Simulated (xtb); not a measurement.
Frequency calculation of CH$_{9}$NSi$_{3}$ (part 1 of 2)

CH$_{9}$NSi$_{3}$, computed with GFN1-xTB (xtb 6.7.1).

The geometry was optimised with GFN1-xTB.

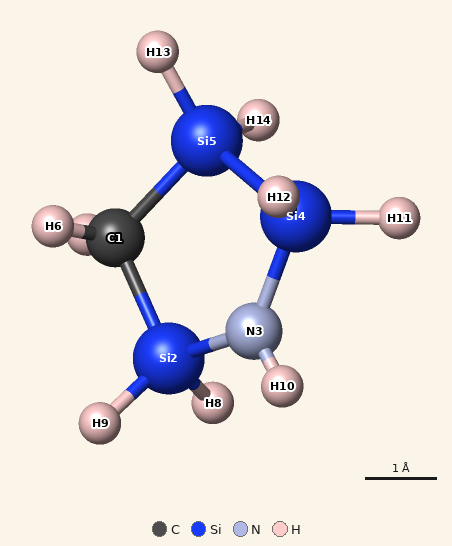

*The input geometry (ball-and-stick view, seen at a tilt; atoms are numbered from 1 in the order of the input).*

Bond lengths as drawn: C–H 1.10 to 1.11 Å, C–Si 1.92 to 1.93 Å, H–N 1.02 Å, H–Si 1.45 to 1.47 Å, N–Si 1.76 to 1.77 Å and Si–Si 2.34 Å.

**Summary**

| quantity | value |
| --- | --- |
| outcome | converged |
| electrons treated | 30 |
| total energy | −15.788183 hartree |
| dispersion energy | −0.006362 hartree |
| basis functions | 56 |
| HOMO | −10.97 eV |
| LUMO | −6.52 eV |
| zero-point energy | 0.089018 hartree |
| dipole moment | 1.19 D |
| wavenumbers, lowest and highest | 81 and 3357 cm⁻¹ |
| hardware | 1 thread of Intel Xeon @ 2.50GHz (Skylake/Cascade Lake), 189 GiB of memory available, shared host |
| wall time | 3.1 s |
| peak memory | 0.071 GiB |

**Input (input.xyz)**
```
14

C     -0.68100100     1.38071900     0.04697100
Si    -0.33812500     0.26151300     1.56818900
N      0.73118000    -0.98664300     0.93241800
Si     1.02319800    -1.29977400    -0.78305000
Si    -0.45608400     0.33701500    -1.55673500
H      0.06795300     2.19356900     0.04210600
H     -1.64973800     1.89991700     0.10056300
H     -1.55994000    -0.32616700     2.09203000
H      0.33877300     0.96402200     2.64363800
H      1.18741500    -1.59113900     1.61022800
H      0.75006400    -2.71314000    -1.03768300
H      2.45821600    -1.17788500    -1.03913900
H     -0.09838300     1.22394500    -2.66449600
H     -1.77353700    -0.16598200    -1.95506100
```

**File xtb.inp**
```
$symmetry
   desy=0.3
$end
```

Command:
```bash
xtb input.xyz -I xtb.inp --gfn1 --hess | tee input.out
```

**Output**
```
* xtb version 6.7.1
   ID    Z sym.   atoms
    1    6 C      1
    2   14 Si     2, 4, 5
    3    7 N      3
    4    1 H      6-14

           -------------------------------------------------
          |                Calculation Setup                |
           -------------------------------------------------

          program call               : xtb input.xyz -I xtb.inp --gfn1 --hess
          coordinate file            : input.xyz
          omp threads                :                     1

########################################################################
[WARNING] Please study the warnings concerning your input carefully
-1- prog_main_parseArguments: The use of '--gfn1' is discouraged, please use '--gfn 1' next time
########################################################################

           -------------------------------------------------
          |                 G F N 1 - x T B                 |
           -------------------------------------------------

      * Hamiltonian:
        H0-scaling (s, p, d)           1.850000    2.250000    2.000000
        zeta-weighting                 0.000000
      * Dispersion:
        s8                             2.400000
        a1                             0.630000
        a2                             5.000000
        s9                             0.000000
      * Repulsion:
        kExp                           1.500000
        rExp                           1.000000
      * Coulomb:
        alpha                          2.000000
        third order                    atomic
        anisotropic                    false
      * Halogen bond correction:
        rad-scale                      1.300000
        damping                        0.440000

          ...................................................
          :                      SETUP                      :
          :.................................................:
          :  # basis functions                  56          :
          :  # atomic orbitals                  53          :
          :  # shells                           31          :
          :  # electrons                        30          :
          :  # halogen bonds                     0          :
          :  max. iterations                   250          :
          :  Hamiltonian                  GFN1-xTB          :
          :  restarted?                      false          :
          :  GBSA solvation                  false          :
          :  PC potential                    false          :
          :  electronic temp.          300.0000000     K    :
          :  accuracy                    1.0000000          :
          :  -> integral cutoff          0.2500000E+02      :
          :  -> integral neglect         0.1000000E-07      :
          :  -> SCF convergence          0.1000000E-05 Eh   :
          :  -> wf. convergence          0.2000000E-04 e    :
          :  Broyden damping             0.4000000          :
          :  net charge                          0          :
          :  unpaired electrons                  0          :
          ...................................................

 iter      E             dE          RMSdq      gap      omega  full diag
   1    -15.9059515 -0.159060E+02  0.671E+00    4.43       0.0  T
   2    -15.9343051 -0.283536E-01  0.400E+00    4.52       1.0  T
   3    -15.9341332  0.171950E-03  0.505E-01    4.37       1.0  T
   4    -15.9359621 -0.182887E-02  0.129E-01    4.45       1.0  T
   5    -15.9360705 -0.108445E-03  0.258E-02    4.45       1.0  T
   6    -15.9360726 -0.210302E-05  0.959E-03    4.45       2.8  T
   7    -15.9360731 -0.474807E-06  0.226E-03    4.45      11.8  T
   8    -15.9360731 -0.575629E-07  0.555E-04    4.45      48.1  T
   9    -15.9360731 -0.137874E-08  0.228E-04    4.45     117.4  T
  10    -15.9360731 -0.122730E-09  0.195E-05    4.45    1372.6  T
  11    -15.9360731 -0.119016E-11  0.938E-06    4.45    2849.3  T

   *** convergence criteria satisfied after 11 iterations ***

         #    Occupation            Energy/Eh            Energy/eV
      -------------------------------------------------------------
         1        2.0000           -0.7306911             -19.8831
       ...           ...                  ...                  ...
         9        2.0000           -0.4639419             -12.6245
        10        2.0000           -0.4621330             -12.5753
        11        2.0000           -0.4566374             -12.4257
        12        2.0000           -0.4511318             -12.2759
        13        2.0000           -0.4253909             -11.5755
        14        2.0000           -0.4173959             -11.3579
        15        2.0000           -0.4030133             -10.9666 (HOMO)
        16                         -0.2394580              -6.5160 (LUMO)
        17                         -0.2302120              -6.2644
        18                         -0.1977382              -5.3807
        19                         -0.1802189              -4.9040
        20                         -0.1604051              -4.3648
       ...                                ...                  ...
        53                          1.9529302              53.1419
      -------------------------------------------------------------
                  HL-Gap            0.1635553 Eh            4.4506 eV
             Fermi-level           -0.3212357 Eh           -8.7413 eV

 SCC (total)                   0 d,  0 h,  0 min,  0.043 sec
 SCC setup                      ...        0 min,  0.000 sec (  0.462%)
 Dispersion                     ...        0 min,  0.000 sec (  0.261%)
 classical contributions        ...        0 min,  0.000 sec (  0.090%)
 integral evaluation            ...        0 min,  0.012 sec ( 28.106%)
 iterations                     ...        0 min,  0.012 sec ( 27.489%)
 molecular gradient             ...        0 min,  0.019 sec ( 42.782%)
 printout                       ...        0 min,  0.000 sec (  0.757%)

         :::::::::::::::::::::::::::::::::::::::::::::::::::::
         ::                     SUMMARY                     ::
         :::::::::::::::::::::::::::::::::::::::::::::::::::::
         :: total energy             -15.788182501587 Eh    ::
         :: gradient norm              0.000098884356 Eh/a0 ::
         :: HOMO-LUMO gap              4.450566574386 eV    ::
         ::.................................................::
         :: SCC energy               -15.936073135496 Eh    ::
         :: -> electrostatic           0.023978184853 Eh    ::
         :: repulsion energy           0.154252781715 Eh    ::
         :: dispersion energy         -0.006362147805 Eh    ::
         :: halogen bond corr.         0.000000000000 Eh    ::
         :: add. restraining           0.000000000000 Eh    ::
         :: total charge               0.000000000000 e     ::
         :::::::::::::::::::::::::::::::::::::::::::::::::::::

           -------------------------------------------------
          |                Numerical Hessian                |
           -------------------------------------------------
step length          :   0.00500
SCC accuracy         :   0.30000
Hessian scale factor :   1.00000
frozen atoms in %    :   0.00000    0
RMS gradient         :   0.00010
estimated CPU  time      0.05 min

writing file <hessian>.

 projected vibrational frequencies (cm⁻¹)
eigval :       -0.00    -0.00     0.00     0.00     0.00     0.00
eigval :       80.91   101.38   226.20   280.18   315.64   423.62
eigval :      466.13   471.56   512.87   548.01   584.65   595.62
eigval :      599.11   610.25   614.04   658.14   713.44   738.41
eigval :      764.79   830.42   862.83   882.99   891.38   914.71
eigval :      960.33   988.24  1374.70  2124.92  2128.23  2139.03
eigval :     2148.20  2186.05  2201.99  2863.44  2915.55  3356.60
           -------------------------------------------------
          |                Property Printout                |
           -------------------------------------------------

    * Orbital Energies and Occupations

         #    Occupation            Energy/Eh            Energy/eV
      -------------------------------------------------------------
         1        2.0000           -0.7306911             -19.8831
       ...           ...                  ...                  ...
         3        2.0000           -0.6174047             -16.8004
         4        2.0000           -0.5796155             -15.7721
         5        2.0000           -0.5695317             -15.4977
         6        2.0000           -0.5166491             -14.0587
         7        2.0000           -0.5067580             -13.7896
         8        2.0000           -0.4697547             -12.7827
         9        2.0000           -0.4639419             -12.6245
        10        2.0000           -0.4621330             -12.5753
        11        2.0000           -0.4566374             -12.4257
        12        2.0000           -0.4511318             -12.2759
        13        2.0000           -0.4253909             -11.5755
        14        2.0000           -0.4173959             -11.3579
        15        2.0000           -0.4030133             -10.9666 (HOMO)
        16                         -0.2394580              -6.5160 (LUMO)
        17                         -0.2302120              -6.2644
        18                         -0.1977383              -5.3807
        19                         -0.1802189              -4.9040
        20                         -0.1604052              -4.3648
        21                         -0.1429685              -3.8904
        22                         -0.1236824              -3.3656
        23                         -0.1131527              -3.0790
        24                         -0.1070918              -2.9141
        25                         -0.0745523              -2.0287
        26                         -0.0660497              -1.7973
       ...                                ...                  ...
        53                          1.9529301              53.1419
      -------------------------------------------------------------
                  HL-Gap            0.1635553 Eh            4.4506 eV
             Fermi-level           -0.3212357 Eh           -8.7413 eV
```
